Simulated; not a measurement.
# WO2 monolayer (1T) under uniaxial strain along a, the zigzag direction, with the width clamped, part 2 of 3

Aim: how do the optical modes of WO2 monolayer (1T) shift and split under this strain?

DFT LDA, scalar-relativistic, plane waves, PAW; PAW set soft_1.

So far. Step 4 (Tight relaxation): The largest force component left is 0.059 meV/Å, within the tolerances set.

### 5. Modes at rest

Phonons follow from the second derivative of the energy, found here by linear response.

The modes at rest are the reference of the series.

Contents of input.yaml:

```yaml
crystal:
  lattice:
    - [2.8545574223, 0.0, 0.0]
    - [-1.4272787112, 2.4721192442, 0.0]
    - [0.0, 0.0, 28.308]
  atoms:
    - { symbol: W, position: [0.0, 0.0, 0.3532570298] }
    - { symbol: O, position: [0.3333333333, 0.6666666667, 0.3950480672] }
    - { symbol: O, position: [0.6666666667, 0.3333333333, 0.3114659924] }
  periodic: [true, true, false]
kpoints:
  mp_grid: { grid: [18, 18, 1] }
hamiltonian:
  xc: lda
  pseudopotentials: { kind: paw, paw: { folder: soft_1 }, xc_functional: pbe }
scf:
  occupations: { method: methfessel_paxton, width: 0.2 }
output:
  eigenvalues: true
phonons:
  method: dfpt
```

On the command line:

```console
$ dft run input.yaml --threads 4 --pin off --max-ram 16384MiB --backend cpu --events-out ev --progress --plain --runs-dir out
```

Numbers of over 12 decimals in the logs are rounded to 6 here.

The log of the run:

```text
Warning: crystal.symmetry: narrowed to the stabiliser of the run's FFT grids — unitary ops 12 → 6. A phonons.method: dfpt run fills in the rows of the dynamical matrix that it does not solve by its symmetry operations, which is exact only for operations that map its FFT grids onto themselves: filled in by any other, the frequencies could depend on the order in which like atoms are typed, or, by more than the grids' own error, on where the crystal sits among the grids' points. Excluded: 6 operations. The run can therefore solve more perturbations, solve them on more k-points, or both, and cost more. [rest of the remark cut]
[...]
Crystal: 3 atoms, lattice volume = 199.764 Å³
Basis set: ecut = 420 eV, 3923 PW (Γ), exchange–correlation on 40×40×384 points (8 copies of the dense FFT grid, shifted against one another)
Bands: 17, of which v1, the nominal top of the filled ones, is band 13 counted from 1 (12 counted from 0)
Symmetry: 12 space group operations
k-points: 91 of 324 (irreducible under 2 space group operations, time reversal used)
[...]
SCF iter   1: F=—  HF=-11243.316633 eV  |F-HF|=—  |Δ(HF+E_count)|=         —  Δρ=6.77e-2  dr2=9.90e0  ethr=3.10e-3  ⟨swp⟩=11.6  Hψ=13344  notcnv=0
[...]
SCF iter  10: F=-11240.971462 eV  HF=-11240.971462 eV  |F-HF|=2.91e-11  |Δ(HF+E_count)|=  3.53e-10  S|Δr|=    0.00e0  Δρ=2.79e-8  dr2=1.14e-12  ethr=1.00e-12  ⟨swp⟩=16.9  Hψ=14816  notcnv=0
SCF 1 converged in 10 iterations: F = -11240.971462 eV  dr2 = 1.14e-12
[...]
DFPT response loops at Γ: preconditioner auto → none (partly filled bands, converged f_vac=0.812); β = 0.50; Broyden in place of MSR1
SCF converged after 10 iterations
[...]
Free energy (F): -11240.971462 eV
[...]
Internal energy: -11240.970313 eV  (E = F + TS)
E sigma→0 (E₀):  -11240.971175 eV
Entropy (-TS):   -0.001149 eV (-0.383 meV/atom)
Fermi energy:    -6.251777 eV
[...]
--- Band table (eV; the first three rows and the last of 91) ---
  k-point 0: bands = [... 9 lower, -10.6734, -9.7537, -9.7537, -6.7144, -6.7144, -5.5353, -2.5071, -1.5864]
  k-point 1: bands = [... 9 lower, -10.5660, -9.9971, -9.8507, -6.7216, -6.5942, -5.5220, -2.3397, -1.7322]
  k-point 2: bands = [... 9 lower, -10.6291, -10.3087, -10.0849, -6.7885, -6.2843, -5.4605, -2.1446, -1.7223]
  k-point 90: bands = [... 9 lower, -12.1066, -11.5946, -10.5405, -6.3346, -5.7074, -3.5104, -1.0822, -0.4249]
--- Phonons (Γ-DFPT): 6 representative perturbations + reference, on 91 of 324 k-points (Σ response iterations 35) ---
  ASR residual: 3.547e-5 → 0.000e0 eV/Å²; symmetrization residual: 1.613e-5 eV/Å²
  The last average, over the group as it would stand without the narrowing to the FFT grids, took up to 4.038e-7 eV/Å² of the zone centre's force constants
  ASR residual per site (eV/Å²): 1.94e-5 3.46e-5 3.55e-5
  Γ frequencies (cm⁻¹): 0.00 0.00 0.00 354.88 354.88 411.68 411.68 586.37 627.12
  non-analytic LO–TO correction: not included (Born effective charges unavailable; polar crystals: no LO–TO splitting at Γ)
```

It took 20 s on 4 threads of AMD EPYC 9R45, shared host; peak memory 1.2 GiB.

The column dr2 measures how far the density is from self-consistency, as an energy; F and HF (Harris–Foulkes) agree once it is small.

This step gave:

* sum-rule residual before enforcement: 3.55e-5 eV/Å²
* point group: -3m
* highest optical mode at the zone centre (no LO-TO term): 627.1 cm⁻¹
* lowest optical zone-centre mode: 354.9 cm⁻¹

Patterns of degenerate modes are one choice out of their space. Modes at Γ, with each element's share of the kinetic energy:

```
mode  frequency (cm⁻¹)  symmetry  W %  O %
   1               0.0  acoustic   85   15
   2               0.0  acoustic   85   15
   3               0.0  acoustic   85   15
   4             354.9        Eu   15   85
   5             354.9        Eu   15   85
   6             411.7        Eg    0  100
   7             411.7        Eg    0  100
   8             586.4       A2u   15   85
   9             627.1       A1g    0  100
```

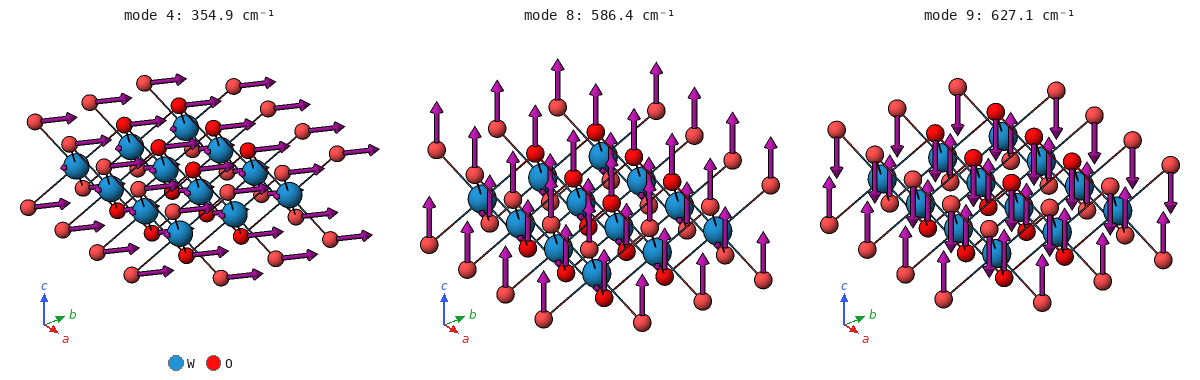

Displacement patterns of modes 4, 8 and 9 at Γ; arrows are exaggerated. 3×2×1 cells are drawn. Some periodic images of atoms are drawn too.

Before it was imposed, the acoustic sum rule was missed by 3.5e-5 eV/Å². Small misses are needed for a sound result but don't prove that mesh and cutoff are converged. The lowest optical mode is real, 355 cm⁻¹.

### 6. Relaxation of a member: uniaxial strain of +5 % along a, the zigzag direction, with the width clamped

The cell takes a uniaxial strain of +5 % along a, the zigzag direction, with the width clamped. The cell is held, and the atoms relax in it.

input.yaml, the sections that differ from step 5:

```yaml
crystal:
  lattice:
    - [2.9972852933, 0.0, 0.0]
    - [-1.4986426467, 2.4721192442, 0.0]
    - [0.0, 0.0, 28.308]
  atoms:
    - { symbol: W, position: [0.0, 0.0, 0.3532570298] }
    - { symbol: O, position: [0.3420967173, 0.6841934346, 0.3939138789] }
    - { symbol: O, position: [0.6579032827, 0.3158065654, 0.3126001807] }
  periodic: [true, true, false]
output:
  forces: true
  stress: true
  eigenvalues: true
relax:
  adjacent_minimum: "off"
  f_tol: 0.001
  max_steps: 60
# kpoints, hamiltonian, scf: as in step 5
# phonons: removed
```

The log of the run:

```text
[...]
--- Relaxed structure (5 steps of the walk, 5 accepted, 0 SCFs on fresh bases) ---
  F+E_penalty+E_count = -11240.90475075 eV   max|allowed force component| = 3.627e-4 eV/Å
  cell:  # Å, volume = 209.7523 Å³
    - [2.9972852933, 3.031086009795998e-11, 0.0]
    - [-1.498642646675, 2.472119, 0.0]
    - [0.0, 0.0, 28.308]
  atoms:
    - { symbol: W, position: [0, 0, 0.3532570298] }
    - { symbol: O, position: [0.343951, 0.687902, 0.393622] }
    - { symbol: O, position: [0.656049, 0.312098, 0.312892] }
[key lines of the parts left out:]
SCF converged after 3 iterations
Free energy (F): -11240.904751 eV
Fermi energy:    -6.050455 eV
P = ½ c Tr σ = -4.9196 N/m
```

Run time: 7.3 s. Hardware: 4 threads; peak memory 0.71 GiB.

Relaxation path:

```
step  energy less that of the first step (eV)  largest force component (eV/Å)
   1                                   0.0000                          0.1747
   2                                  -0.0020                          0.0435
   3                                  -0.0022                          0.0185
   4                                  -0.0022                          0.0003
   5                                  -0.0022                          0.0004
```

The run keeps the 4 symmetry operations that it works with, so distortions that break them were not tested.

The atoms that moved most (Å):

```
atom     dx      dy      dz  length
  O3  0.000  -0.009   0.008   0.012
  O2  0.000   0.009  -0.008   0.012
```

Final coordinates:

```
W O
1.0
     2.99729    0.00000    0.00000
    -1.49864    2.47212    0.00000
     0.00000    0.00000   28.30800
W O
1 2
Cartesian
  0.0000 0.0000 10.0000
  0.0000 1.7006 11.1427
  1.4986 0.7715 8.8573
```

This step gave:

```yaml
area_per_atom: 2.47 Å²
```

The largest force component left is 0.36 meV/Å.

### 7. Zone-centre modes of the member: uniaxial strain of +5 % along a, the zigzag direction, with the width clamped

The zone-centre modes follow for uniaxial strain of +5 % along a, the zigzag direction, with the width clamped.

input.yaml, the sections that differ from step 6:

```yaml
crystal:
  lattice:
    - [2.9972852933, 0.0, 0.0]
    - [-1.4986426467, 2.4721192442, 0.0]
    - [0.0, 0.0, 28.308]
  atoms:
    - { symbol: W, position: [0.0, 0.0, 0.3532570298] }
    - { symbol: O, position: [0.343951186, 0.687902372, 0.3936223957] }
    - { symbol: O, position: [0.656048814, 0.312097628, 0.3128916639] }
  periodic: [true, true, false]
output:
  eigenvalues: true
phonons:
  method: dfpt
# kpoints, hamiltonian, scf: as in step 6
# relax: removed
```

The log of the run:

```text
[...]
Crystal: 3 atoms, lattice volume = 209.752 Å³
Basis set: ecut = 420 eV, 4043 PW (Γ), exchange–correlation on 48×48×384 points (8 copies of the dense FFT grid, shifted against one another)
Bands: 17, of which v1, the nominal top of the filled ones, is band 13 counted from 1 (12 counted from 0)
Symmetry: 4 space group operations
k-points: 91 of 324 (irreducible under 2 space group operations, time reversal used)
[...]
SCF iter   1: F=—  HF=-11243.367986 eV  |F-HF|=—  |Δ(HF+E_count)|=         —  Δρ=6.72e-2  dr2=1.03e1  ethr=3.10e-3  ⟨swp⟩=11.0  Hψ=13206  notcnv=0
[...]
SCF iter  10: F=-11240.904681 eV  HF=-11240.904681 eV  |F-HF|=2.33e-10  |Δ(HF+E_count)|=   1.51e-8  S|Δr|=    0.00e0  Δρ=5.94e-8  dr2=5.01e-12  ethr=1.00e-12  ⟨swp⟩=15.4  Hψ=17227  notcnv=0
SCF 1 converged in 10 iterations: F = -11240.904681 eV  dr2 = 5.01e-12
[...]
SCF converged after 10 iterations
[...]
Free energy (F): -11240.904681 eV
[...]
Internal energy: -11240.904293 eV  (E = F + TS)
E sigma→0 (E₀):  -11240.904584 eV
Entropy (-TS):   -0.000388 eV (-0.129 meV/atom)
Fermi energy:    -6.050504 eV
[...]
--- Band table (eV; the first three rows and the last of 91) ---
  k-point 0: bands = [... 9 lower, -10.4464, -9.8595, -9.6390, -7.0708, -6.2663, -5.0593, -2.6261, -1.4967]
  k-point 1: bands = [... 9 lower, -10.3399, -9.9628, -9.8539, -6.9412, -6.2896, -5.0623, -2.4473, -1.6608]
  k-point 2: bands = [... 9 lower, -10.4159, -10.2078, -10.0961, -6.6108, -6.3622, -5.0563, -2.0098, -1.8979]
  k-point 90: bands = [... 9 lower, -11.6515, -11.5340, -10.3938, -6.1340, -5.3848, -4.5205, -1.1622, -0.8115]
[...]
ASR residual: 1.337e-4 → 0.000e0 eV/Å²; symmetrization residual: 4.342e-6 eV/Å²
[...]
ASR residual per site (eV/Å²): 1.34e-4 4.17e-5 4.38e-5
  Γ frequencies (cm⁻¹): 0.00 0.00 0.00 320.60 342.47 390.32 397.44 555.30 604.88
[...]
```

It took 27 s on 4 threads; peak memory 1.3 GiB; 1.7 min of CPU time.

This step gave:

* sum-rule residual before enforcement: 1.34e-4 eV/Å²
* point group: 2/m
* highest optical mode at the zone centre (no LO-TO term): 604.9 cm⁻¹
* lowest optical zone-centre mode: 320.6 cm⁻¹

Patterns of degenerate modes are one choice out of their space. The modes at Γ (shares of kinetic energy by element, %):

```
mode  frequency (cm⁻¹)  symmetry  W %  O %
   1               0.0  acoustic   85   15
   2               0.0  acoustic   85   15
   3               0.0  acoustic   85   15
   4             320.6        Au   15   85
   5             342.5        Bu   15   85
   6             390.3        Bg    0  100
   7             397.4        Ag    0  100
   8             555.3        Bu   15   85
   9             604.9        Ag    0  100
```

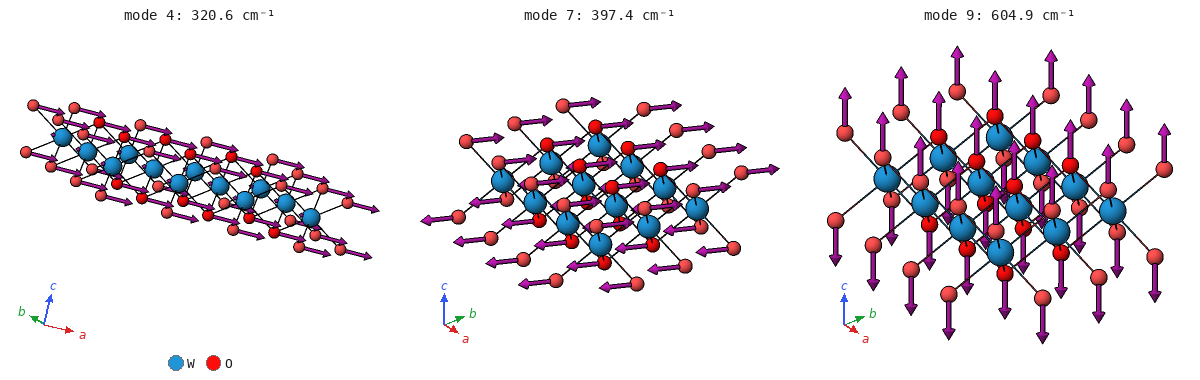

Displacement patterns of modes 4, 7 and 9 at Γ; arrows are exaggerated. 3×2×1 cells are drawn. Some periodic images of atoms are drawn too.

The lowest optical mode is real, 321 cm⁻¹, and the highest lies at 604.9 cm⁻¹.

For the highest optical mode at the zone centre (no LO-TO term), step 5 gave 627 cm⁻¹; this run, with strain 5 %, gives 605 cm⁻¹ (-4 %).

### 8. A member of the series: uniaxial strain of -3 % along a, the zigzag direction, with the width clamped

The cell takes a uniaxial strain of -3 % along a, the zigzag direction, with the width clamped. The cell is held, and the atoms relax in it.

input.yaml, the sections that differ from step 7:

```yaml
crystal:
  lattice:
    - [2.7689206997, 0.0, 0.0]
    - [-1.3844603499, 2.4721192442, 0.0]
    - [0.0, 0.0, 28.308]
  atoms:
    - { symbol: W, position: [0.0, 0.0, 0.3532570298] }
    - { symbol: O, position: [0.328120827, 0.656241654, 0.3956150431] }
    - { symbol: O, position: [0.671879173, 0.343758346, 0.3108990165] }
  periodic: [true, true, false]
output:
  forces: true
  stress: true
  eigenvalues: true
relax:
  adjacent_minimum: "off"
  f_tol: 0.001
  max_steps: 60
# kpoints, hamiltonian, scf: as in step 7
# phonons: removed
```

The log of the run:

```text
[...]
Crystal: 3 atoms, lattice volume = 193.771 Å³
Basis set: ecut = 420 eV, 3803 PW (Γ)
Bands: 17, of which v1, the nominal top of the filled ones, is band 13 counted from 1 (12 counted from 0)
Symmetry: 4 space group operations
[...]
k-points: 91 of 324
[...]
F+E_penalty+E_count = -11240.95101148 eV   max|allowed force component| = 1.970e-4 eV/Å
  cell:  # Å, volume = 193.7712 Å³
    - [2.7689206997, 2.8001509992530517e-11, 0.0]
    - [-1.384460349875, 2.472119, 0.0]
    - [0.0, 0.0, 28.308]
  atoms:
    - { symbol: W, position: [0, -1.1695252160986672e-19, 0.3532570298] }
    - { symbol: O, position: [0.325193, 0.650387, 0.395916] }
    - { symbol: O, position: [0.674807, 0.349613, 0.310598] }
[key lines of the parts left out:]
SCF converged after 2 iterations
Free energy (F): -11240.951011 eV
Fermi energy:    -6.399247 eV
P = ½ c Tr σ = 3.3166 N/m
```

The job ended after 7.2 s (4 threads; peak memory 0.68 GiB).

The steps of the relaxation:

```
step  energy less that of the first step (eV)  largest force component (eV/Å)
   1                                   0.0000                          0.1975
   2                                  -0.0033                          0.0817
   3                                  -0.0039                          0.0121
   4                                  -0.0039                          0.0001
   5                                  -0.0039                          0.0002
```

The run keeps the 4 symmetry operations that it works with, so distortions that break them were not tested.

The atoms that moved most (Å):

```
atom     dx      dy      dz  length
  O2  0.000  -0.014   0.009   0.017
  O3  0.000   0.014  -0.009   0.017
```

The relaxed structure:

```cif
data_structure
_symmetry_space_group_name_H-M 'P 1'
_symmetry_Int_Tables_number 1
_cell_length_a 2.7689
_cell_length_b 2.8334
_cell_length_c 28.3080
_cell_angle_alpha 90.000
_cell_angle_beta 90.000
_cell_angle_gamma 119.250
_cell_volume 193.77
loop_
_atom_site_label
_atom_site_type_symbol
_atom_site_fract_x
_atom_site_fract_y
_atom_site_fract_z
_atom_site_occupancy
W1 W 0.00000 0.00000 0.35326 1
O2 O 0.32519 0.65039 0.39592 1
O3 O 0.67481 0.34961 0.31060 1
```

This step gave:

```yaml
area_per_atom: 2.282 Å²
```

The largest force component left is 0.20 meV/Å.

(Continued in part 3 of 3.)

[Logs are printed without paths, hosts, clocks, repeated set-up lines and the standing remarks that a program may print on its own settings, such as how far it seeks lower states.]

[Hosts, paths, dates, database ids (printed as entryN), source tags and the programs' standing remarks are cut or masked in the printed files.]
